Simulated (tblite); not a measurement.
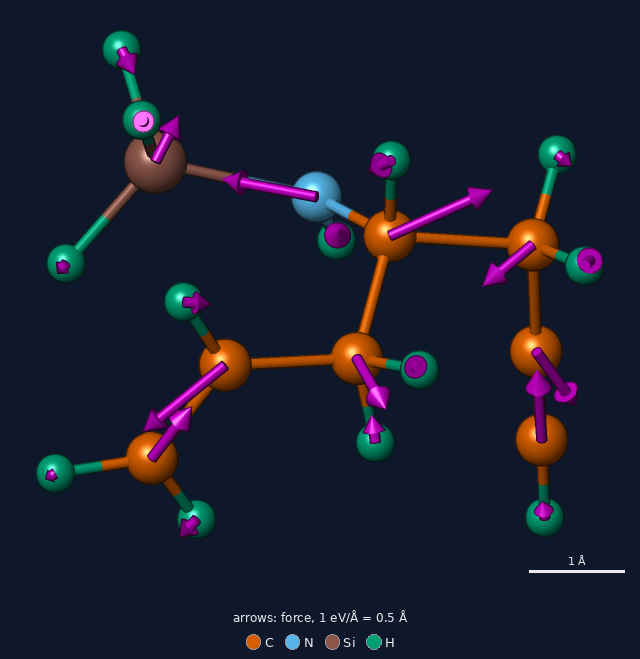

Starting geometry of C7H13NSi with the computed forces as purple arrows. Style: ball-and-stick. Shown at a tilt.

Computed with GFN2-xTB geometry optimisation, gas phase in tblite. 

### What follows when this structure is relaxed?

It isn't relaxed: the largest force vector, on a C atom, is 2.45 eV/Å. The final displacements have little in common with the starting forces (cosine between the two patterns 0.13). An H atom moves most after the best rigid fit: 1.38 Å. Largest moves by element: H 1.38 Å, C 0.45 Å, Si 0.33 Å, N 0.30 Å. Among the contacts that change: H–Si 1.509 → 1.461 Å, N–Si 1.759 → 1.713 Å, C–C 1.497 → 1.541 Å, C–N 1.406 → 1.438 Å. Among the angles between lasting bonds that change: C–C–H 125.2° → 115.2°, C–N–Si 117.6° → 125.9°, C–C–C 116.7° → 124.5°. Among other motions, groups turn about N–Si by about 30°, C–N by about 25°. Over 166 geometry steps the energy falls by 0.683 eV.

Time and hardware: the GFN2-xTB geometry optimisation behind this (22 atoms in its input) needed 2.7 s of wall time on one thread of Arm Neoverse N1, with a peak memory of 0.18 GiB. The host was shared with other jobs, which can slow a run.
